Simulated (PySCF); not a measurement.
# Spin–spin coupling calculation of C5H12P (charge +1)

- system: C5H12P, charge +1, SMILES CC[P+]1(C)CC1
- method: OLYP/ANO-RCC-VDZP indirect spin-spin coupling, non-relativistic, gas phase (PySCF 2.14.0)

Some settings of this run were made unusual or wrong on purpose. The geometry comes from this level: GFN2-xTB, altered. Figures and captions count atoms from 1; the log counts them from 0 in places.

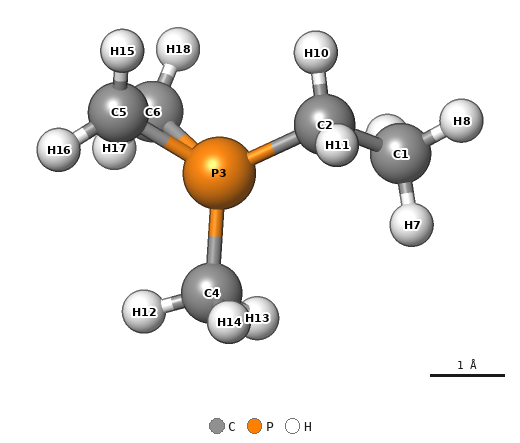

Figure 1. The structure as given in the input (ball-and-stick view, seen on its broad side; atoms are numbered from 1 in the order of the input). Bond lengths as drawn: C–C 1.37 to 1.39 Å, C–H 0.97 to 0.98 Å and C–P 1.62 to 1.64 Å.

Outcome:

```csv
quantity,value
outcome,converged
total energy,−538.418691 hartree
HOMO,−12.26 eV
LUMO,−4.49 eV
hardware,"1 CPU thread, shared host"
wall time,65 s
peak memory,0.67 GiB
```

Some settings of this run were drawn to be unusual or wrong. It converged; results that depend on the unusual settings are not reference values.

Input:
```
{"job": {"kind": "j", "xc": "OLYP", "basis": "ANO-RCC-VDZP", "scf": {"max_cycle": 90}}, "charge": 1, "multiplicity": 1}
C      1.884294    -0.924050    -0.009370
C      1.030779    -0.256492     0.834602
P     -0.392490     0.089806     0.087088
C     -1.260604    -1.150892    -0.516882
C     -1.197221     1.422014     0.525223
C     -0.516810     1.505031    -0.683046
H      1.524693    -1.798476    -0.262326
H      2.738587    -1.071317     0.444149
H      2.054939    -0.406010    -0.822758
H      1.414371     0.602315     1.124162
H      0.833687    -0.796212     1.633947
H     -2.106890    -0.803648    -0.869807
H     -0.758614    -1.587101    -1.238264
H     -1.443171    -1.803789     0.192532
H     -0.851606     1.950051     1.266813
H     -2.170228     1.402016     0.489097
H     -1.054412     1.544320    -1.494055
H      0.262812     2.088118    -0.711597
```

The first line tells a small driver script what to run in PySCF; the rest is the geometry in Å.

Launch command:
```bash
OMP_NUM_THREADS=1 python <driver script> task.json out
```

The program's output:
```
final grid: 132432 points
cycle   1  E = -538.2338170486  dE =  2.341e+00  |g| = 8.606e-01  |ddm| = 5.958e+00
cycle   2  E = -538.1076798678  dE =  1.261e-01  |g| = 1.101e+00  |ddm| = 1.983e+00
cycle   3  E = -538.4149464822  dE = -3.073e-01  |g| = 1.174e-01  |ddm| = 1.290e+00
cycle   4  E = -538.4182390860  dE = -3.293e-03  |g| = 4.153e-02  |ddm| = 1.681e-01
cycle   5  E = -538.4186658897  dE = -4.268e-04  |g| = 9.848e-03  |ddm| = 5.065e-02
cycle   6  E = -538.4186876051  dE = -2.172e-05  |g| = 3.376e-03  |ddm| = 1.251e-02
cycle   7  E = -538.4186905251  dE = -2.920e-06  |g| = 4.543e-04  |ddm| = 3.801e-03
cycle   8  E = -538.4186905682  dE = -4.312e-08  |g| = 1.963e-04  |ddm| = 6.663e-04
cycle   9  E = -538.4186905780  dE = -9.796e-09  |g| = 3.371e-05  |ddm| = 2.185e-04
cycle  10  E = -538.4186905783  dE = -2.578e-10  |g| = 8.964e-06  |ddm| = 3.950e-05
converged SCF energy = -538.4186905783

Indirect spin-spin couplings (Hz)
  i      j    bonds     total        FC       PSO       DSO        SD
  0 C    1 C    1    110.416   110.379    -0.260     0.297         -
  0 C    2 P    2    -17.165   -16.497    -0.535     0.055    -0.189
  0 C    3 C    3      0.190     0.206    -0.010    -0.006         -
  0 C    4 C    3      1.820     2.008    -0.069    -0.118         -
  0 C    5 C    3      0.543     0.616    -0.031    -0.042         -
  0 C    6 H    1     36.332    34.199     0.980     1.153         -
  0 C    7 H    1     32.555    30.566     0.929     1.060         -
  0 C    8 H    1     36.214    34.101     0.962     1.151         -
  0 C    9 H    2     -3.189    -3.383     0.424    -0.230         -
  0 C   10 H    2     -3.509    -3.714     0.444    -0.239         -
  0 C   11 H    4      0.649     0.813     0.252    -0.416         -
  0 C   12 H    4      0.273     0.191    -0.142     0.225         -
  0 C   14 H    4     -0.549    -0.376     0.149    -0.322         -
  0 C   15 H    4      1.228     1.471     0.257    -0.500         -
  0 C   17 H    4     -0.264    -0.261     0.013    -0.015         -
  1 C    2 P    1    115.772   119.016    -6.487     0.387     2.855
  1 C    3 C    2      2.362     2.567    -0.143    -0.063         -
  1 C    4 C    2      0.832     0.975    -0.076    -0.067         -
  1 C    5 C    2      0.794     0.897    -0.038    -0.064         -
  1 C    6 H    2     -4.930    -5.105     0.332    -0.156         -
  1 C    7 H    2     -4.128    -4.297     0.335    -0.165         -
  1 C    8 H    2     -4.284    -4.448     0.313    -0.149         -
  1 C    9 H    1     41.013    38.559     0.881     1.572         -
  1 C   10 H    1     37.047    34.593     0.919     1.535         -
  1 C   11 H    3      6.953     7.366     0.248    -0.661         -
  1 C   12 H    3      0.075     0.186     0.025    -0.136         -
  1 C   13 H    3      0.798     0.838     0.008    -0.048         -
  1 C   14 H    3      3.612     3.581    -0.015     0.046         -
  1 C   15 H    3      1.398     1.751     0.257    -0.610         -
  1 C   16 H    3      1.068     1.418     0.265    -0.614         -
  1 C   17 H    3      3.619     3.597    -0.031     0.052         -
  2 P    3 C    1    167.165   171.007    -6.906     0.332     2.732
  2 P    4 C    1     75.288    80.901    -5.044     0.329    -0.898
  2 P    5 C    1     88.251    93.786    -4.990     0.333    -0.878
  2 P    6 H    3     15.806    15.551     0.163     0.173    -0.082
  2 P    7 H    3     75.298    74.916     0.865    -0.735     0.252
  2 P    8 H    3     14.034    14.136    -0.189     0.273    -0.186
  2 P    9 H    2    -27.492   -27.943     0.014     0.037     0.400
  2 P   10 H    2    -20.916   -21.231    -0.175     0.008     0.481
  2 P   11 H    2    -24.855   -25.030    -0.112    -0.110     0.396
  2 P   12 H    2    -24.327   -24.484    -0.224    -0.095     0.475
  2 P   13 H    2    -19.866   -20.009    -0.250    -0.108     0.501
  2 P   14 H    2    -14.932   -14.081    -0.007    -0.446    -0.398
  2 P   15 H    2    -15.227   -14.383    -0.060    -0.443    -0.342
  2 P   16 H    2    -15.119   -14.234    -0.024    -0.444    -0.417
  2 P   17 H    2    -15.297   -14.582     0.044    -0.436    -0.323
  3 C    4 C    2      1.346     1.476    -0.048    -0.082         -
  3 C    5 C    2      1.428     1.552    -0.046    -0.077         -
  3 C    6 H    4      0.568     0.419    -0.157     0.306         -
  3 C    7 H    4     -0.219    -0.101     0.265    -0.384         -
  3 C    9 H    3      6.831     7.260     0.272    -0.701         -
  3 C   10 H    3      0.508     0.556     0.075    -0.123         -
  3 C   11 H    1     42.448    40.087     1.127     1.234         -
  3 C   12 H    1     47.333    44.993     1.117     1.224         -
  3 C   13 H    1     45.750    43.383     1.156     1.210         -
  3 C   14 H    3      1.619     1.983     0.302    -0.665         -
  3 C   15 H    3      4.445     4.426     0.025    -0.005         -
  3 C   16 H    3      4.450     4.413     0.026     0.011         -
  3 C   17 H    3      1.397     1.747     0.307    -0.657         -
  4 C    5 C    1     68.210    68.827    -0.940     0.323         -
  4 C    6 H    4     -0.479    -0.140     0.168    -0.507         -
  4 C    7 H    4      1.636     1.840     0.237    -0.441         -
  4 C    9 H    3      2.283     2.195     0.010     0.078         -
  4 C   10 H    3     -0.205     0.001     0.076    -0.282         -
  4 C   11 H    3      3.430     3.350     0.017     0.063         -
  4 C   12 H    3      7.747     8.177     0.241    -0.671         -
  4 C   13 H    3     -0.190     0.045     0.129    -0.364         -
  4 C   14 H    1     50.085    48.105     0.518     1.463         -
  4 C   15 H    1     48.512    46.510     0.539     1.462         -
  4 C   16 H    2     -1.300    -1.434     0.445    -0.311         -
  4 C   17 H    2     -1.451    -1.586     0.436    -0.302         -
  5 C    6 H    4     -0.217    -0.016     0.129    -0.330         -
  5 C    7 H    4     -0.404    -0.256     0.211    -0.359         -
  5 C    9 H    3      2.838     2.741     0.014     0.082         -
  5 C   10 H    3      7.057     7.499     0.229    -0.671         -
  5 C   11 H    3      2.084     2.014     0.046     0.024         -
  5 C   12 H    3      0.719     0.902     0.079    -0.262         -
  5 C   13 H    3      8.665     9.102     0.264    -0.702         -
  5 C   14 H    2     -1.180    -1.315     0.442    -0.308         -
  5 C   15 H    2     -1.247    -1.384     0.450    -0.313         -
  5 C   16 H    1     50.263    48.261     0.527     1.475         -
  5 C   17 H    1     50.707    48.702     0.522     1.483         -
  6 H    7 H    2    -21.146   -20.771     3.136    -3.511         -
  6 H    8 H    2    -18.383   -18.139     3.130    -3.374         -
  6 H    9 H    3     16.068    16.978     2.975    -3.884         -
  6 H   10 H    3      4.586     4.356     0.629    -0.398         -
  6 H   11 H    5     -0.327     0.033     0.847    -1.207         -
  6 H   12 H    5      1.353     0.522    -1.865     2.696         -
  6 H   13 H    5      0.533     0.191    -0.645     0.987         -
  6 H   14 H    5     -0.664     0.013     1.004    -1.681         -
  6 H   15 H    5     -0.840    -0.087     0.943    -1.696         -
  6 H   16 H    5     -0.474     0.021     0.666    -1.161         -
  6 H   17 H    5     -0.357     0.076     0.778    -1.211         -
  7 H    8 H    2    -20.646   -20.252     3.157    -3.551         -
  7 H    9 H    3      7.576     7.439     0.610    -0.473         -
  7 H   10 H    3      5.838     5.768     0.774    -0.704         -
  7 H   11 H    5     -0.877    -0.254     1.348    -1.970         -
  7 H   14 H    5     -0.320     0.020     0.765    -1.105         -
  7 H   16 H    5     -0.555    -0.024     1.123    -1.654         -
  7 H   17 H    5      0.395     0.592     0.565    -0.762         -
  8 H    9 H    3      3.193     3.034     0.708    -0.549         -
  8 H   10 H    3     15.973    16.884     3.020    -3.930         -
  8 H   11 H    5     -0.514     0.014     0.815    -1.343         -
  8 H   12 H    5      0.365     0.085    -0.579     0.858         -
  8 H   13 H    5     -0.348     0.089     0.884    -1.321         -
  8 H   14 H    5     -0.387     0.061     0.634    -1.081         -
  8 H   15 H    5     -0.324     0.421     1.027    -1.772         -
  8 H   17 H    5      0.601     0.185    -0.941     1.357         -
  9 H   10 H    2    -21.595   -21.670     2.703    -2.628         -
  9 H   11 H    4      0.881     2.100     1.428    -2.647         -
  9 H   12 H    4     -1.388    -0.449     1.272    -2.211         -
  9 H   13 H    4     -0.706     0.175     1.223    -2.104         -
  9 H   14 H    4      1.192     0.525    -1.142     1.808         -
  9 H   15 H    4     -0.640     0.098     1.264    -2.002         -
  9 H   16 H    4     -0.541     0.199     1.280    -2.019         -
  9 H   17 H    4      1.047     0.362    -1.166     1.850         -
 10 H   11 H    4     -1.024    -0.177     1.162    -2.009         -
 10 H   12 H    4     -0.540    -0.147     0.636    -1.030         -
 10 H   13 H    4      0.160    -0.186    -0.717     1.063         -
 10 H   15 H    4     -0.863    -0.127     0.905    -1.640         -
 10 H   16 H    4      1.363     2.557     1.533    -2.727         -
 10 H   17 H    4     -1.097    -0.352     1.185    -1.929         -
 11 H   12 H    2    -20.720   -20.642     3.239    -3.316         -
 11 H   13 H    2    -20.467   -20.374     3.268    -3.361         -
 11 H   14 H    4     -0.471     0.263     1.315    -2.049         -
 11 H   15 H    4      1.146     0.458    -1.124     1.812         -
 11 H   16 H    4      1.251     0.646    -0.961     1.566         -
 11 H   17 H    4     -0.746     0.025     1.365    -2.135         -
 12 H   13 H    2    -20.502   -20.458     3.288    -3.332         -
 12 H   14 H    4      1.214     2.397     1.568    -2.752         -
 12 H   15 H    4     -1.228    -0.516     1.188    -1.900         -
 12 H   16 H    4     -0.169    -0.124     0.067    -0.112         -
 12 H   17 H    4     -0.408     0.313     0.952    -1.673         -
 13 H   14 H    4     -0.781     0.017     1.023    -1.821         -
 13 H   16 H    4     -0.980    -0.230     1.283    -2.033         -
 13 H   17 H    4      1.320     2.509     1.561    -2.750         -
 14 H   15 H    2    -21.336   -20.953     3.312    -3.695         -
 14 H   16 H    3      9.049     9.924     2.718    -3.593         -
 14 H   17 H    3     19.715    19.345     0.482    -0.113         -
 15 H   16 H    3     19.472    19.118     0.513    -0.158         -
 15 H   17 H    3      8.930     9.804     2.716    -3.590         -
 16 H   17 H    2    -21.241   -20.871     3.272    -3.642         -
```

Hardware used: one thread of Arm Neoverse V1. The machine was shared with other jobs.
